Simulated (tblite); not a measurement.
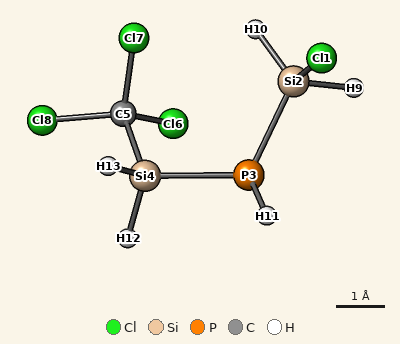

This is the input geometry for a relaxation of CH5Cl4PSi2. A ball-and-stick model, seen at a tilt.

Theory: tblite 0.8.0, GFN2-xTB geometry optimisation, gas phase.

```xyz
13

Cl    3.3868   -0.8760    1.4110
Si    1.9529    0.5625    0.8584
P     1.1155    0.0123   -1.0599
Si   -0.9422   -0.7237   -1.0180
C    -1.9189    0.2510    0.2366
Cl   -1.6592    1.9814   -0.0685
Cl   -1.3466   -0.2475    1.8398
Cl   -3.6572   -0.0792    0.1291
H     2.7091    1.8155    0.6476
H     0.9912    0.7668    1.9448
H     1.9516   -0.8363   -1.8704
H    -1.5434   -0.4520   -2.3340
H    -1.0441   -2.1742   -0.7342
```

Q: Predict the outcome.

A: The energy falls by 16.9 kcal/mol in 154 geometry steps. Cl1 moves most after the best rigid fit: 1.20 Å. By element the largest moves are Cl 1.20 Å, H 0.90 Å, P 0.68 Å, Si 0.19 Å, C 0.12 Å. Among the contacts that change: P3–Cl6 3.544 → 3.224 Å, Cl1–Si2 2.105 → 2.012 Å, Si2–P3 2.164 → 2.256 Å, Si4–C5 1.865 → 1.944 Å. Among the angles between lasting bonds that change: Si2–P3–H11 115.1° → 95.8°, Si4–P3–H11 111.0° → 94.8°, Si2–P3–Si4 115.6° → 105.6°.

The structure at the end:

```xyz
13

Cl    2.2556   -1.2761    1.4837
Si    2.0095    0.5913    0.7769
P     0.9363    0.6509   -1.2069
Si   -0.7542   -0.7694   -1.0129
C    -1.9135    0.1366    0.2577
Cl   -1.7508    1.8915    0.0720
Cl   -1.4438   -0.2973    1.9150
Cl   -3.6044   -0.3156    0.0171
H     3.3282    1.1682    0.5214
H     1.2559    1.3828    1.7407
H     1.7714   -0.2498   -1.8445
H    -1.4861   -0.7965   -2.2779
H    -0.6087   -2.1159   -0.4600
```

After the run, drawn alike:

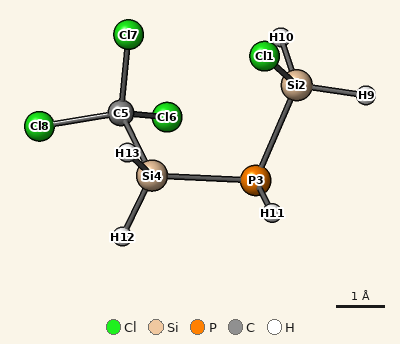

Run time: the GFN2-xTB geometry optimisation behind this (13 atoms in its input) took 3.7 s of wall time on one thread of Arm Neoverse N1, with a peak memory of 0.18 GiB. The host was shared with other jobs.
